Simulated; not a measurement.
# AcAs (slab): what the fields show

The calculation's input:

```
crystal:
  lattice:
    - [3.8732302449, 0.0, 0.0]
    - [0.0, 5.4775747425, 0.0]
    - [0.0, 0.0, 23.2163621138]
  atoms:
    - { symbol: Ac, position: [0.0, 0.5, 0.3262872617] }
    - { symbol: As, position: [0.5, 0.0, 0.3207451561] }
    - { symbol: Ac, position: [0.0, 0.0, 0.4412187666] }
    - { symbol: As, position: [0.5, 0.5, 0.4391953188] }
    - { symbol: Ac, position: [0.0, 0.5, 0.5587813763] }
    - { symbol: As, position: [0.5, 0.0, 0.5608050852] }
    - { symbol: Ac, position: [0.0, 0.0, 0.6737126543] }
    - { symbol: As, position: [0.5, 0.5, 0.6792543811] }
basis:
  ecutwfc: 600
  ecutrho_ratio: 5
kpoints:
  mp_grid: { grid: [9, 7, 1] }
  band_path:
    path: [[0.5, 0, 0], [0, 0, 0], [0, 0.5, 0], [0.5, 0.5, 0], [0, 0, 0]]
    npoints: 12
hamiltonian:
  xc: pbe
scf:
  occupations: { method: gaussian, width: 0.1 }
  n_extra_bands: 42
output:
  forces: true
  eigenvalues: true
  hubbard: { sites: [{ species: Ac, l: f }] }
  populations: true
  fatbands: true
  write_density: true
  write_potential: true
  elf: true
  volumetric_format: npy
efield:
  axis: 3
  dipole_correction: true
  ramp_width: 0.04
```

Launched as:

```sh
dft run input.yaml --threads 2 --pin off --max-ram 5632MiB --backend cpu --events-out ev --progress --plain --runs-dir out
```

Built by placing these elements on a known structure type.

Level of theory: DFT PBE, scalar-relativistic, plane waves, PAW.

The density is the valence pseudo-density of a PAW calculation; it isn't the true density close to the nuclei.

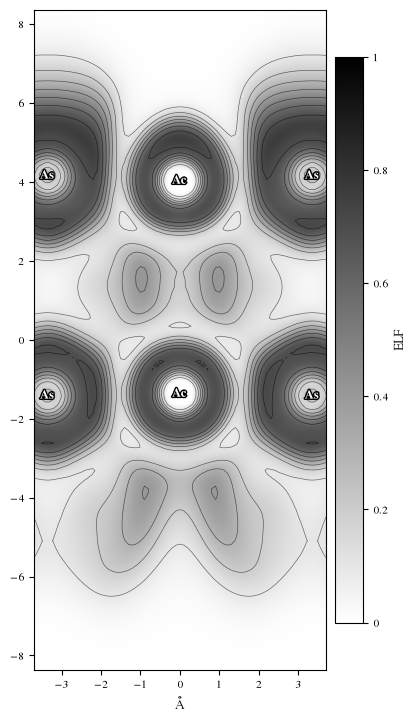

Figure 1. Electron localisation function on the (11̄0) plane of the calculation cell, a cut from vacuum to vacuum.

> Read the bonding off the picture.

- The plane passes through Ac and As nuclei.
- Ac–As (3.35 Å): the ELF peaks at about 0.70 in the valence shell of As, 1.2 Å from its nucleus, and drops to about 0.20 between the two atoms.
- The features right at Ac lie inside the PAW spheres, where the map follows smoothed inner orbitals and isn't to be read closely.

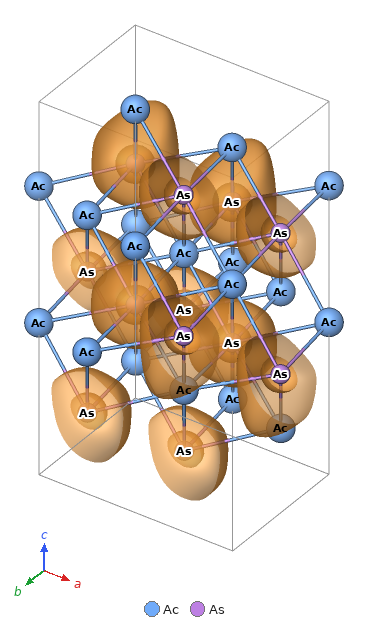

Figure 2. Isosurface of the electron localisation function at 0.55 (orange), seen at an oblique angle. Core shells and regions of very low density are left out. Sticks mark near contacts.

> Identify the bonds, lone pairs and shells in this picture.

The surface consists of four regions wrapped around As (the valence shell of each), counted in one cell of 8 atoms. Counts are for one cell; the picture repeats the cell along the surface. Profiles from the grid: Ac–As (3.26 Å): the ELF peaks at about 0.70 in the valence shell of As, 1.1 Å from its nucleus, and drops to about 0.25 between the two atoms.

> Does the calculation make it a metal, or give it a gap?

It is gapless in this calculation (a metal or semimetal).

The PBE single point behind this (8 atoms in its input) took 5 min of wall time on 2 threads of Intel Xeon 6975P-C (Granite Rapids), with a peak memory of 4 GiB. The host was shared with other jobs. The program was a development build.
